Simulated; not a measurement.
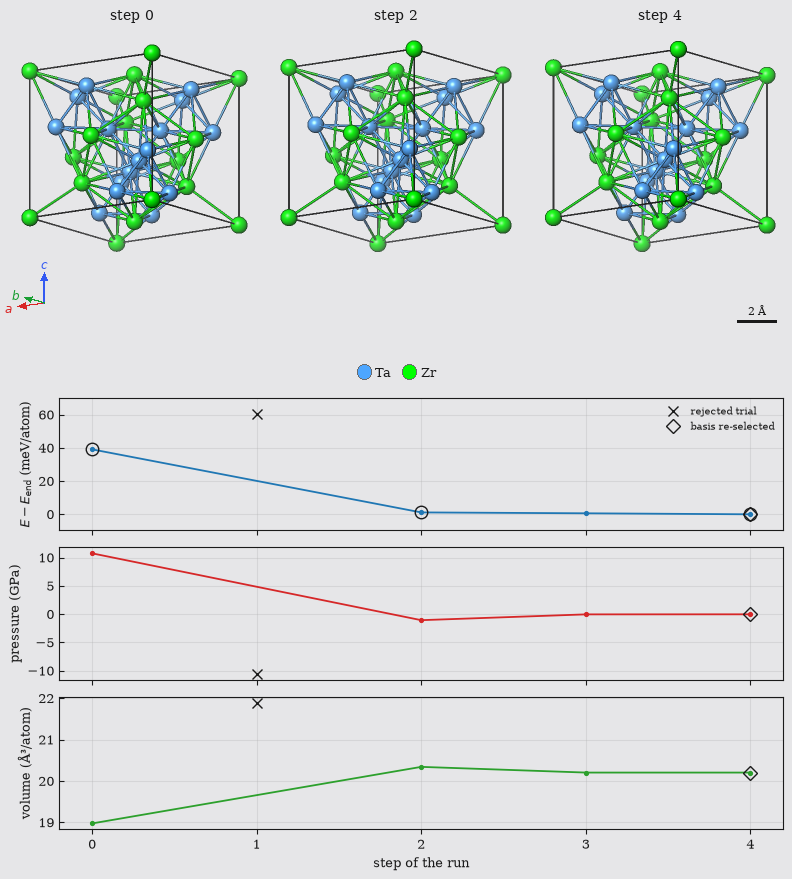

Frames of a relaxation of crystalline ZrTa2 (a generated structure, set up in Fd-3m), marked on the history of the run. The picture is a ball-and-stick view of the conventional cell (4 times the calculation's cell), seen from a free direction. Lengths and directions refer to the drawn axes.

The start is a swapped structure.

The calculation used DFT, PAW plane waves, r2SCAN, spin-orbit. (plane-wave cutoff 500 eV; k-point mesh 6 × 6 × 6; occupations fermi dirac; smearing width 0.0913 eV; spin-orbit; potentials kind: paw_fr; cell and atoms relaxed; force threshold 0.03 eV/Å; at most 40 steps)

### Describe the path.

The atoms keep their places relative to the cell (all moves are under 0.005 Å). The volume changes by +6.5 %, with a = b = c 7.694 → 7.856 Å (+2.1 %). Among the contacts that change: Zr–Zr 3.332 → 3.402 Å, Ta–Zr 3.190 → 3.257 Å, Ta–Ta 2.720 → 2.778 Å. The space group stays Fd-3m (No. 227). After 2 accepted moves (4 points after the start) the energy has fallen by 39.1 meV per atom. All forces vanish by symmetry, so only the cell relaxes. The pressure goes from 10.76 to −0.02 GPa. The line search rejected the trial step at point 1 of the run. At 1 point the geometry stayed and the basis and grid were re-selected for the new cell (energy shift of 0.6 meV per atom at most each time). The run took 5.4 min on 2 threads of Arm Neoverse V1, on a shared host, peak memory 1.4 GiB. From step 0 to 2: volume +7.2 %, energy −38.0 meV per atom. From step 2 to 4: volume −0.7 %, energy −1.1 meV per atom.
